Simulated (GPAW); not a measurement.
SiHClOF: property calculation

The run: property calculation of SiHClOF, multiplicity 2, SMILES [O][SiH](F)Cl. Method and program: PBE/real-space grid, UKS, scalar-relativistic datasets (GPAW 26.7.0).

The geometry comes from this level: GFN2-xTB.

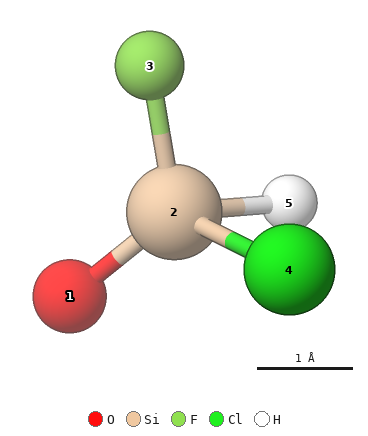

Fig. 1: The input geometry (ball-and-stick view, seen at a tilt; atoms are numbered from 1 in the order of the input).

## Input file (sp.py)
```python
import numpy as np
from ase.io import read
from ase.units import Debye
from gpaw import GPAW

# Structure
atoms = read('clfhosi.xyz')
atoms.center(vacuum=4.5)
atoms.set_initial_magnetic_moments([0.25, 0.25, 0.25, 0.25, 0.0])

# Ground state
dft = GPAW(mode='fd',
           xc='PBE',
           occupations={'name': 'fermi-dirac', 'width': 0.0, 'fixmagmom': True},
           h=0.18,
           maxiter=150,
           symmetry='off',
           txt='-')
atoms.calc = dft

energy = atoms.get_potential_energy()
print(f'Energy = {energy:.5f} eV')
forces = atoms.get_forces()
print('Forces (eV/Ang)')
for symbol, f in zip(atoms.symbols, forces):
    print(f'{symbol:2} {f[0]:9.4f} {f[1]:9.4f} {f[2]:9.4f}')
dipole = atoms.get_dipole_moment() / Debye
print(f'Dipole: {np.linalg.norm(dipole):.3f} D')
print('Moments:', atoms.get_magnetic_moments().round(3))
```

## File clfhosi.xyz
```
5

O     -1.464260     0.870400     0.290780
Si    -0.136370     0.161930     0.107360
F      1.013460     0.234270     1.220380
Cl    -0.030480    -1.825310    -0.501890
H      0.617640     0.558710    -1.116630
```

Hardware: 1 thread of Arm Neoverse V1, 24 GiB of memory available, shared host.

Command:
```bash
python sp.py > sp.log
```

## The program's output
```
__  _  _
 | _ |_)|_||  |
 |__||  | ||/\| - 26.7.0

units:  Angstrom and eV
cores:  1
OpenMP: False

Versions:
  Python: 3.12.14
  ASE:    3.29.0
  Numpy:  2.5.5
  Scipy:  1.18.1
  Libxc:  7.0.0

        _gpaw.cpython-312-aarch64-linux-gnu.so

Input parameters:
  mode=FD(),
  h=0.18,
  maxiter=150,
  occupations=Occupations(name='fermi-dirac', width=0.0, fixmagmom=True),
  symmetry=Symmetry(point_group=False, time_reversal=False),
  xc=XC(name='PBE')

Diagonalizing LCAO Hamiltonian
Converting LCAO to fd mode
        .---------------------------.
       /|                           |
      / |                           |
     /  |                           |
    /   |                           |
   /    |                           |
  /     |                           |
 *      |                           |
 |      |                           |
 |      |       O     F             |
 |      |          Si               |
 |      |            H              |
 |      |         Cl                |
 |      |                           |
 |      .---------------------------.
 |     /                           /
 |    /                           /
 |   /                           /
 |  /                           /
 | /                           /
 |/                           /
 *---------------------------*

Atoms  # Å, Bohr magnetons
|   | symbol |        x |        y |        z |    initial magnetic moments |
|---|--------|----------|----------|----------|-----------------------------|
| 0 |      O | 4.500000 | 7.195710 | 5.907410 | ( 0.0000,  0.0000,  0.2500) |
| 1 |     Si | 5.827890 | 6.487240 | 5.723990 | ( 0.0000,  0.0000,  0.2500) |
| 2 |      F | 6.977720 | 6.559580 | 6.837010 | ( 0.0000,  0.0000,  0.2500) |
| 3 |     Cl | 5.933780 | 4.500000 | 5.114740 | ( 0.0000,  0.0000,  0.2500) |
| 4 |      H | 6.581900 | 6.884020 | 4.500000 | ( 0.0000,  0.0000,  0.0000) |

Unit cell  # Å
| periodic |         x |         y |         z |   lengths |    angles |
|----------|-----------|-----------|-----------|-----------|-----------|
|       no | 11.477720 |  0.000000 |  0.000000 | 11.477720 | 90.000000 |
|       no |  0.000000 | 11.695710 |  0.000000 | 11.695710 | 90.000000 |
|       no |  0.000000 |  0.000000 | 11.337010 | 11.337010 | 90.000000 |

Number of symmetries: 1
Symmetry operations  # r_c * U_cc + t_c -> r_c
|   | kind |            matrix            |
|---|------|------------------------------|
| 0 |  E   |  1, 0, 0,  0, 1, 0,  0, 0, 1 |

BZ-sampling:
  Number of BZ points: 1
  Number of IBZ points: 1

  Monkhorst-Pack size: [1, 1, 1]
  Monkhorst-Pack shift: [0, 0, 0]

K-points  # in reciprocal-cell coordinates
|   |                                coordinates |     weight |
|---|--------------------------------------------|------------|
| 0 | (  0.00000000,   0.00000000,   0.00000000) | 1.00000000 |

Uniform wave function grid shape: (np.int64(63), np.int64(63), np.int64(63))
Spin-components: 2 (collinear spins)
Bands:           17
Projectors:      23
Spin-degeneracy: 1
Datatype:        float64

  Storage: CPU
  Wave functions: 68_012_784 bytes (68_012_784 per core)

Parallelization:
  kpt:    1
  domain: 1
  band:   1

Density:
  Valence electrons: 25.0
  Components: 2
  Grid points: [64 64 64]
  Charge: 0.0  # |e|

Potential:
  Grid points: [64 64 64]

species:
  O:
    name:    Oxygen
    Z:       8.0
    valence: 6
    core:    2
    charge:  0.0  # [|e|]
    file:    O.PBE.gz
    compensation charges:
      type: gauss
      rc: 0.21  # [Å]
      lmax: 2
    cutoffs:
      filter: 1.17  # [Å]
      core: 0.83  # [Å]
    projectors
    | kind |    occ | energy [eV] | rcut [Å] |
    |------|--------|-------------|----------|
    |   2s |  2.000 |     -23.961 |    0.688 |
    |   2p |  4.000 |      -9.029 |    0.598 |
    |    s |        |       3.251 |    0.688 |
    |    p |        |      18.182 |    0.598 |
    |    d |        |       0.000 |    0.619 |

    Using partial waves for O as LCAO basis

  Si:
    name:    Silicon
    Z:       14.0
    valence: 4
    core:    10
    charge:  0.0  # [|e|]
    file:    Si.PBE.gz
    compensation charges:
      type: gauss
      rc: 0.33  # [Å]
      lmax: 2
    cutoffs:
      filter: 1.86  # [Å]
      core: 2.06  # [Å]
    projectors
    | kind |    occ | energy [eV] | rcut [Å] |
    |------|--------|-------------|----------|
    |   3s |  2.000 |     -10.812 |    1.058 |
    |   3p |  2.000 |      -4.081 |    1.058 |
    |    s |        |      16.399 |    1.058 |
    |    p |        |      23.130 |    1.058 |
    |    d |        |       0.000 |    1.058 |

    Using partial waves for Si as LCAO basis

  F:
    name:    Fluorine
    Z:       9.0
    valence: 7
    core:    2
    charge:  0.0  # [|e|]
    file:    F.PBE.gz
    compensation charges:
      type: gauss
      rc: 0.20  # [Å]
      lmax: 2
    cutoffs:
      filter: 1.14  # [Å]
      core: 0.74  # [Å]
    projectors
    | kind |    occ | energy [eV] | rcut [Å] |
    |------|--------|-------------|----------|
    |   2s |  2.000 |     -29.898 |    0.635 |
    |   2p |  5.000 |     -11.110 |    0.635 |
    |    s |        |      -2.687 |    0.635 |
    |    p |        |      16.102 |    0.635 |
    |    d |        |       0.000 |    0.635 |

    Using partial waves for F as LCAO basis

  Cl:
    name:    Chlorine
    Z:       17.0
    valence: 7
    core:    10
    charge:  0.0  # [|e|]
    file:    Cl.PBE.gz
    compensation charges:
      type: gauss
      rc: 0.25  # [Å]
      lmax: 2
    cutoffs:
      filter: 1.40  # [Å]
      core: 1.49  # [Å]
    projectors
    | kind |    occ | energy [eV] | rcut [Å] |
    |------|--------|-------------|----------|
    |   3s |  2.000 |     -20.689 |    0.794 |
    |   3p |  5.000 |      -8.594 |    0.794 |
    |    s |        |       6.523 |    0.794 |
    |    p |        |      18.617 |    0.794 |
    |    d |        |       0.000 |    0.794 |

    Using partial waves for Cl as LCAO basis

  H:
    name:    Hydrogen
    Z:       1.0
    valence: 1
    core:    0
    charge:  0.0  # [|e|]
    file:    H.PBE.gz
    compensation charges:
      type: gauss
      rc: 0.15  # [Å]
      lmax: 2
    cutoffs:
      filter: 0.85  # [Å]
      core: 0.53  # [Å]
    projectors
    | kind |    occ | energy [eV] | rcut [Å] |
    |------|--------|-------------|----------|
    |   1s |  1.000 |      -6.494 |    0.476 |
    |    s |        |      20.717 |    0.476 |
    |    p |        |       0.000 |    0.476 |

    Using partial waves for H as LCAO basis

Reference energy: -25208.716895  # eV

eigensolver:
  PPCG
  Converge bands: occupied
  niter=2

density mixing:
  MSR1-Mixer
  Pratt-step length: 0.05
  Maximum mixing coefficient: 0.75
  Old densities: 10
  SVD Regularization: 0.005
  Good broyden scale: 1.0
  Trust region scale: 1.0
  Backstep threshold: 4.0
  History deletion threshold: 6.0
  Fourier metric: weight=20.0, sigma=0.015

occupation numbers:
  Fixed magnetic moment: 1.000
  # Zero width

FastPoissonSolver using
    Stencil: 6*3+1=19 point O(h^6) finite-difference Laplacian
    FFT axes: []
    FST axes: [np.int64(0), np.int64(1), np.int64(2)]

xc functional:
  name: PBE with 2 nearest neighbor stencil
interpolation: tri-quintic # 5. degree polynomial

Initialization done in: 5.175 s

convergence criteria:
- Maximum [total energy] change in last 3 cyles: 0.0005 eV / valence electron
- Maximum integral of absolute [dens]ity change: 0.0001 electrons / valence electron
- Maximum integral of absolute [eigenst]ate change: 4e-08 eV^2 / valence electron
maximum number of iterations: 150

SCF iterations
|iter     |     time |      energy | eigst |  dens |  magmom |
|---------|----------|-------------|-------|-------|---------|
|iter:   1| 00:00:10 |  -25.681663 | +1.01 |       |  +0.9972|
|iter:   2| 00:00:15 |  -24.540464 | -0.06 | -0.67 |  +0.9974|
|iter:   3| 00:00:20 |  -24.087797 | +0.30 | -0.72 |  +0.9986|
|iter:   4| 00:00:24 |  -22.790483 | +0.32 | -0.84 |  +0.9989|
|iter:   5| 00:00:28 |  -22.780249 | -0.54 | -1.16 |  +0.9993|
|iter:   6| 00:00:32 |  -22.827783 | -1.16 | -1.34 |  +0.9999|
|iter:   7| 00:00:37 |  -22.832170 | -1.69 | -1.84 |  +0.9999|
|iter:   8| 00:00:40 |  -22.831747c| -2.23 | -1.82 |  +1.0000|
|iter:   9| 00:00:44 |  -22.832059c| -2.97 | -2.50 |  +1.0000|
|iter:  10| 00:00:48 |  -22.832385c| -3.25 | -2.63 |  +1.0000|
|iter:  11| 00:00:52 |  -22.832425c| -3.55 | -3.00 |  +1.0000|
|iter:  12| 00:00:55 |  -22.832430c| -4.62 | -3.39 |  +1.0000|
|iter:  13| 00:00:58 |  -22.832432c| -4.75 | -3.62 |  +1.0000|
|iter:  14| 00:01:02 |  -22.832433c| -5.73 | -4.12c|  +1.0000|
|iter:  15| 00:01:07 |  -22.832433c| -6.40 | -4.64c|  +1.0000|
|iter:  16| 00:01:10 |  -22.832433c| -7.11 | -5.04c|  +1.0000|
|iter:  17| 00:01:13 |  -22.832433c| -7.63c| -5.33c|  +1.0000|

Converged in 17 steps
SCF loop duration: 66.934 s (3.937 s/step)
Energy contributions relative to reference atoms: (reference = -25208.716895)

Energy contributions:
  Kinetic:          35.143727
  Coulomb:         -34.831475
  Zero:              0.822581
  External:          0.000000
  Xc:              -23.967266
  Entropy:           0.000000
  Spinorbit:         0.000000
  ----------------------------
  Free energy:     -22.832433
  Extrapolated:    -22.832433

dipole moment: (0.192948, -0.091003, -0.208877)  # |e|*Ang

Total magnetic moment: (0.000000, 0.000000, 1.000000)

Local magnetic moments
|        x |        y |        z |
|----------|----------|----------|
| 0.000000 | 0.000000 | 0.311407 |  # O    0
| 0.000000 | 0.000000 | 0.019990 |  # Si   1
| 0.000000 | 0.000000 | 0.010136 |  # F    2
| 0.000000 | 0.000000 | 0.077718 |  # Cl   3
| 0.000000 | 0.000000 | 0.093315 |  # H    4

Fermi levels: -4.468, -7.996
Eigenvalues  # (at kpt = [0.000, 0.000, 0.000])
| band index |      eig [eV] | occ [0-1] |      eig [eV] | occ [0-1] |
|------------|---------------|-----------|---------------|-----------|
|          0 |       -30.393 |     1.000 |       -30.369 |     1.000 |
|        ... |               |           |               |           |
|          5 |       -11.651 |     1.000 |       -11.524 |     1.000 |
|          6 |       -11.188 |     1.000 |       -11.074 |     1.000 |
|          7 |       -10.332 |     1.000 |        -9.833 |     1.000 |
|          8 |       -10.072 |     1.000 |        -9.754 |     1.000 |
|          9 |        -9.318 |     1.000 |        -8.961 |     1.000 |
|         10 |        -9.113 |     1.000 |        -8.515 |     1.000 |
|         11 |        -8.649 |     1.000 |        -8.256 |     1.000 |
|         12 |        -8.461 |     1.000 |        -7.736 |     0.000 |
|         13 |        -1.200 |     0.000 |        -1.055 |     0.000 |
|         14 |        -0.270 |     0.000 |        -0.160 |     0.000 |
|         15 |        -0.125 |     0.000 |         0.004 |     0.000 |
|         16 |         0.086 |     0.000 |         0.208 |     0.000 |

Gap: 6.536 eV
Transition (v -> c):
  (s=1, k=0, n=12, [0.00, 0.00, 0.00]) -> (s=0, k=0, n=13, [0.00, 0.00, 0.00])
No difference between direct/indirect transitions
vacuum-level: 0.000  # V
Energy = -22.83243 eV

Forces  # eV/Ang
|        x |        y |        z |
|----------|----------|----------|
| -3.29627 |  1.99734 |  0.25254 |  # O    0
|  3.49831 | -2.63725 | -0.07267 |  # Si   1
|  0.04131 |  0.09879 |  0.44464 |  # F    2
| -0.25006 | -0.24711 |  0.01709 |  # Cl   3
| -0.09087 |  0.68795 | -0.71439 |  # H    4

Force computation time: 0.121  # s
Forces (eV/Ang)
O    -3.2963    1.9973    0.2525
Si    3.4983   -2.6372   -0.0727
F     0.0413    0.0988    0.4446
Cl   -0.2501   -0.2471    0.0171
H    -0.0909    0.6880   -0.7144
Dipole: 1.434 D
Moments: [0.311 0.02  0.01  0.078 0.093]
```

## Results in brief

```tsv
quantity	value
outcome	converged
energy relative to the program's reference atoms	−22.8324 eV
largest force	4.382 eV/Å
dipole moment	1.43 D
wall time	73 s
peak memory	0.9 GiB
```
